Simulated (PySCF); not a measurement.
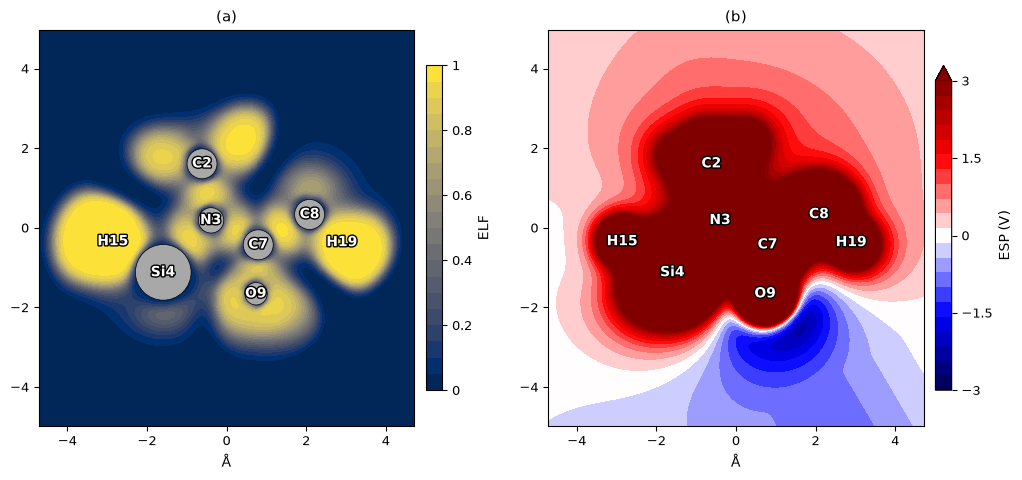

Figure. C5H10N2OSi. (a) electron localisation function; (b) molecular electrostatic potential on the plane of atoms N3, Si4 and H15. Grey discs cover the atomic cores in the ELF map.

Geometry: GFN2-xTB.

Method: PySCF, PBE0/pcSseg-1, SCF density, gas phase, non-relativistic.

```xyz
19

C     1.8816   -0.0251    0.9323
C     1.2779   -0.4533   -0.4029
N    -0.0659    0.0416   -0.5568
Si   -0.5914    1.6382   -1.1228
C    -1.2606    2.5977    0.3288
N    -1.6404    3.2001    1.2250
C    -1.1871   -0.5875   -0.1922
C    -1.1744   -1.9845    0.3487
O    -2.2206    0.0613   -0.3563
H     1.8960    1.0603    1.0005
H     2.8985   -0.3985    1.0197
H     1.2932   -0.4098    1.7621
H     1.8773   -0.0460   -1.2206
H     1.2806   -1.5433   -0.4889
H     0.7040    2.2662   -1.4329
H    -1.4549    1.5814   -2.2873
H    -0.7975   -2.6731   -0.4064
H    -0.5369   -2.0488    1.2278
H    -2.1891   -2.2677    0.6148
```

**Interpret the plot.**

- Atoms in the plane: C, N, Si, O and H.
- C–O (1.23 Å): the ELF peaks at about 0.85 between the atoms (a polar covalent bond).
- C–C (1.50 Å): the ELF peaks at about 0.95 between the atoms: a covalent bond.
- Si–N (1.77 Å): the ELF peaks at about 0.95 between the atoms; a polar covalent bond.
- C–H (1.09 Å): the ELF climbs to about 1 towards the hydrogen, as it does in any bond to H; a covalent bond by its length.
- Si–H (1.47 Å): the ELF climbs to about 1 towards the hydrogen.
- The ELF also peaks beside O9, away from the bonds: lone-pair regions.
- Outside the dense part of the molecule the potential is most negative (−2.2 V) near O9.

Time and hardware: the PBE0/pcSseg-1 NMR shielding run behind this (19 atoms in its input) took 93 s (wall time) on one thread of Arm Neoverse N1, with a peak memory of 1 GiB. The host was shared, so the time is rough.
